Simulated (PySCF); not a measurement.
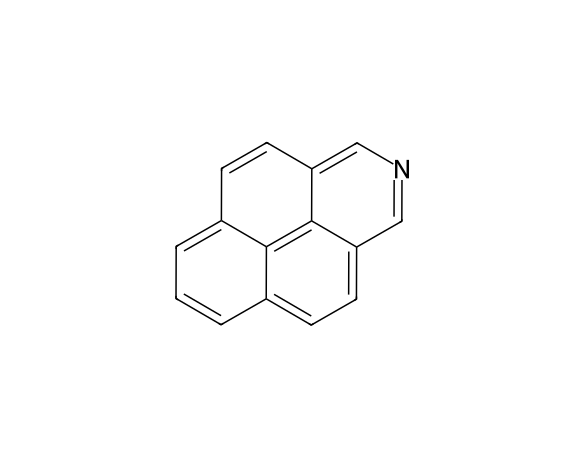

2D structure.

Write the SMILES.

c1cc2ccc3cncc4ccc(c1)c2c34

Give the formula, hydrogens included.

C15H9N.

An optimisation with GFN2-xTB gave a structure of which point group?

C2v.

More results for the same structure follow; atom numbers are the same in all pictures, views and colours differ. Computed geometry: GFN2-xTB optimisation. No frequency run is at hand to confirm it as a minimum.

**Geometry**

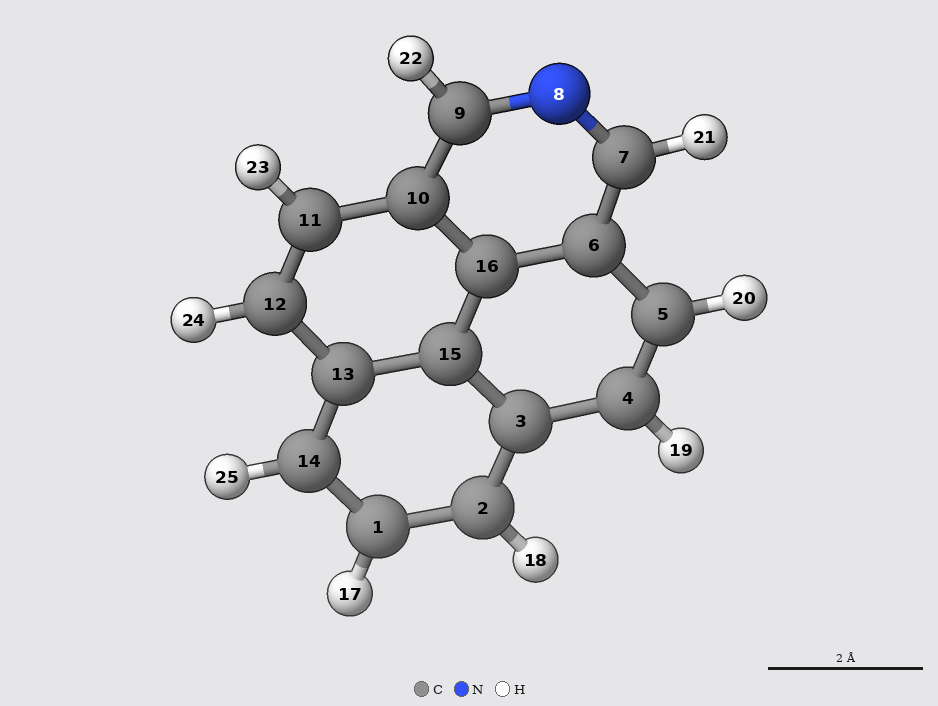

No frequency run is at hand to confirm it as a minimum.

What is the geometry at C7?

C7 has 3 neighbours (C6 at 1.40, N8 at 1.32, H21 at 1.08 Å); the arrangement is trigonal planar.

How are the neighbours of atom 5 arranged?

C5 has 3 neighbours (C4 at 1.35, C6 at 1.43, H20 at 1.08 Å); the arrangement is trigonal planar.

Describe the coordination of atom 15.

C15 has 3 neighbours (C3 at 1.42, C13 at 1.42, C16 at 1.41 Å); the arrangement is trigonal planar.

Describe the coordination of atom 2.

C2 has 3 neighbours (C1 at 1.38, C3 at 1.40, H18 at 1.08 Å); the arrangement is trigonal planar.

What is the dihedral angle C3–C4–C5–C6?

0° in size, that is syn (eclipsed).

**Ring current**

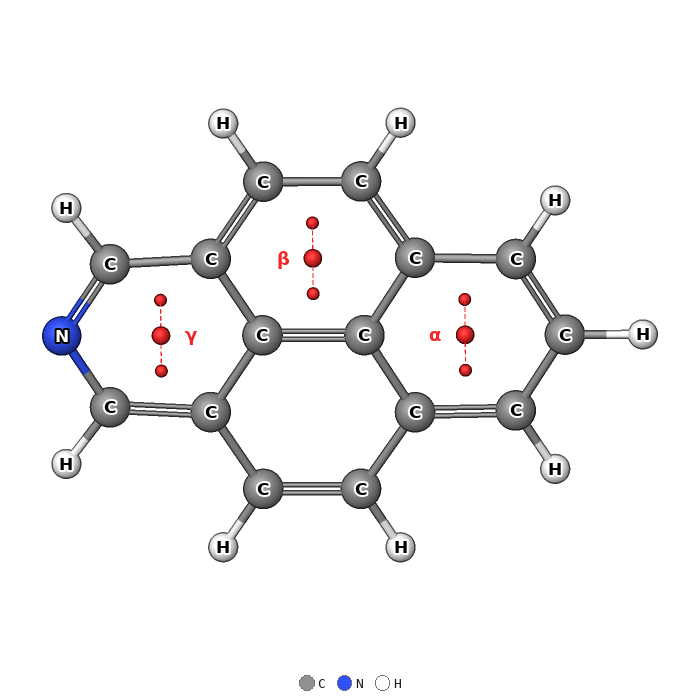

The small points mark where nucleus-independent chemical shifts (NICS) were computed: at the centre of each lettered ring and 1 Å above and below it. No frequency run is at hand to confirm it as a minimum. Level of theory: GIAO KT3/pcSseg-1 NMR shielding, non-relativistic, gas phase (PySCF 2.14.0).

Give NICS(0), NICS(1) and the out-of-plane component NICS(1)zz for each ring (means of the two sides).

| ring | members | NICS(0) | NICS(1) | NICS(1)zz |
| --- | --- | --- | --- | --- |
| α | C6 | −11.5 | −13.8 | −35.0 |
| β | C6 | −4.4 | −8.0 | −16.6 |
| γ | C5N | −10.8 | −13.6 | −34.6 |

Values in ppm.

What do the values say about the ring currents?

Ring α: diatropic, as in an aromatic ring. Ring β: diatropic, as in an aromatic ring. Ring γ: diatropic, as in an aromatic ring. NICS is one index among several.

**Core levels**

No frequency run is at hand to confirm it as a minimum. Properties computed with delta-SCF UKS SCAN, pcX-2 on the ionised atom, pcseg-1 elsewhere, spin-free X2C (atomic blocks) (PySCF 2.14.0).

Give the core-electron binding energies (to vacuum) of C7 1s, N8 1s.

```json
{"atom": "C7", "level": "1s", "binding energy (eV)": "290.3"}
{"atom": "N8", "level": "1s", "binding energy (eV)": "404.0"}
```

**Dipole moment**

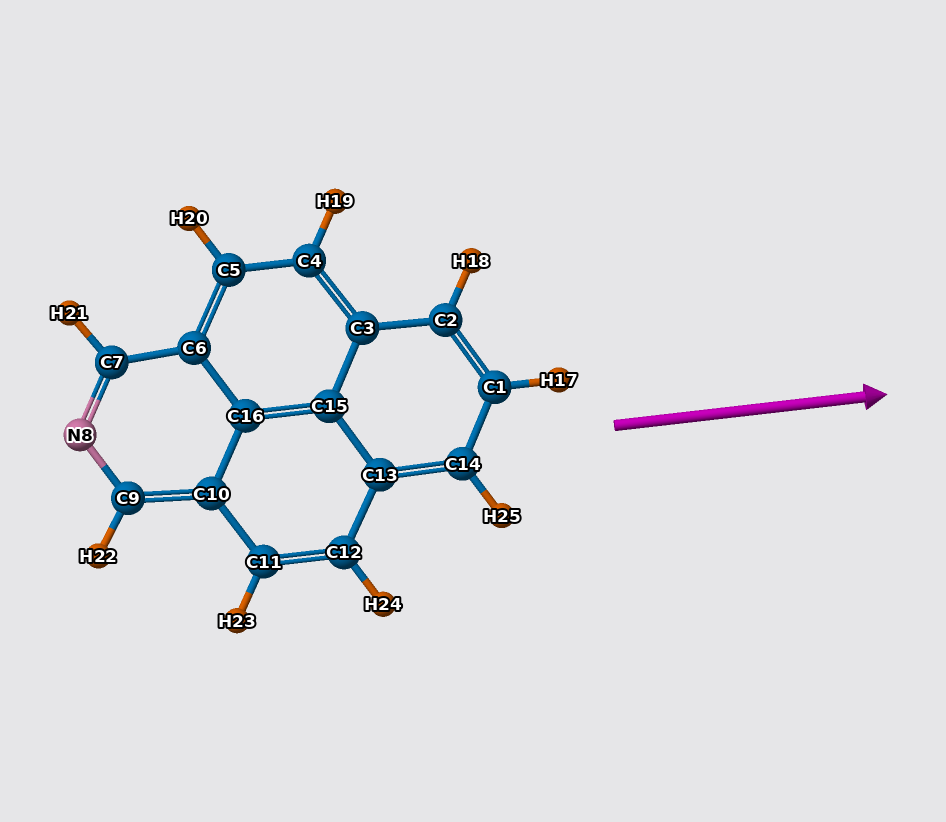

The arrow beside the molecule shows the direction of the dipole moment, from the negative to the positive end (its length means nothing). No frequency run is at hand to confirm it as a minimum. Method: KT3/pcSseg-1, gas phase (PySCF 2.14.0).

Estimate the dipole moment.

2.66 D; it points from the side of N8, H21, H22 to the side of H17 (the outermost atoms at the two ends).

Time and hardware: 3 timed runs behind this (inputs of 25 atoms) took 30 s to 2.3 min of wall time each, on one thread of Arm Neoverse V2 or Intel Xeon at 2.8 GHz. For example: KT3/pcSseg-1 NMR shielding, 30 s. The hosts were shared, so the times are rough.
